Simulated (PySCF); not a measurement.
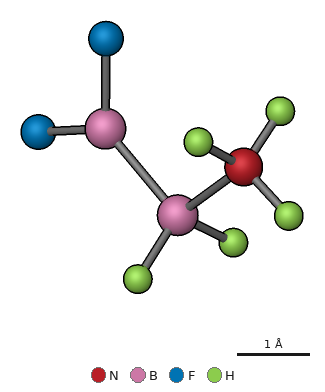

Starting structure of B2NH5F2. The picture is a ball-and-stick view, seen from a free direction.

The start comes from GFN2-xTB. Its atoms were then displaced at random by about 0.01 Å.

Level of theory: PySCF 2.14.0, density-fitted response routines, PBE0-D3(BJ)/def2-SVP geometry optimisation, gas phase.

```xyz
10

N    -1.2062    0.0472    0.1849
B     0.1521   -0.4506   -0.5732
B     1.4151    0.2821    0.2330
F     1.2528    1.1124    1.2898
F     2.7385    0.1788    0.0026
H    -1.1906   -0.2016    1.1523
H    -2.0322   -0.3334   -0.2662
H    -1.2474    1.0902    0.1228
H     0.0383   -0.1088   -1.6902
H     0.1300   -1.6371   -0.4768
```

### What does the optimiser find from here?

Over 7 geometry steps the energy falls by 0.135 eV. The atom that moves furthest after the best rigid fit is H8 (0.060 Å). Largest moves by element: H 0.060 Å, F 0.058 Å, B 0.044 Å, N 0.027 Å. Near-neighbour distances that change, for instance: B2–H9 1.174 → 1.225 Å, B2–H10 1.191 → 1.225 Å, B2–B3 1.668 → 1.694 Å, N1–H8 1.046 → 1.021 Å. Bond angles that change, for instance: F4–B3–F5 107.4° → 112.9°, B2–B3–F4 123.8° → 120.6°, B2–N1–H8 108.0° → 111.1°. Cost: 22 s on 1 thread of Arm Neoverse V1 (shared host).

The structure at the end:

```xyz
10

N    -1.2089    0.0714    0.1722
B     0.1564   -0.4376   -0.5616
B     1.4533    0.2867    0.2537
F     1.2352    1.0733    1.3286
F     2.7408    0.1660   -0.0467
H    -1.2006   -0.1605    1.1667
H    -2.0409   -0.3491   -0.2426
H    -1.3051    1.0857    0.1069
H     0.0610   -0.0978   -1.7342
H     0.1592   -1.6590   -0.4642
```

The end point in the same view:

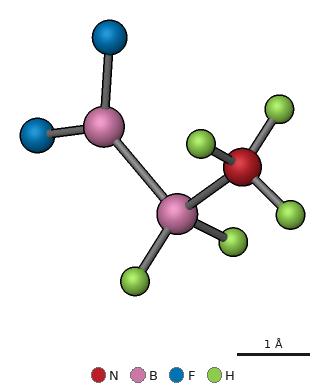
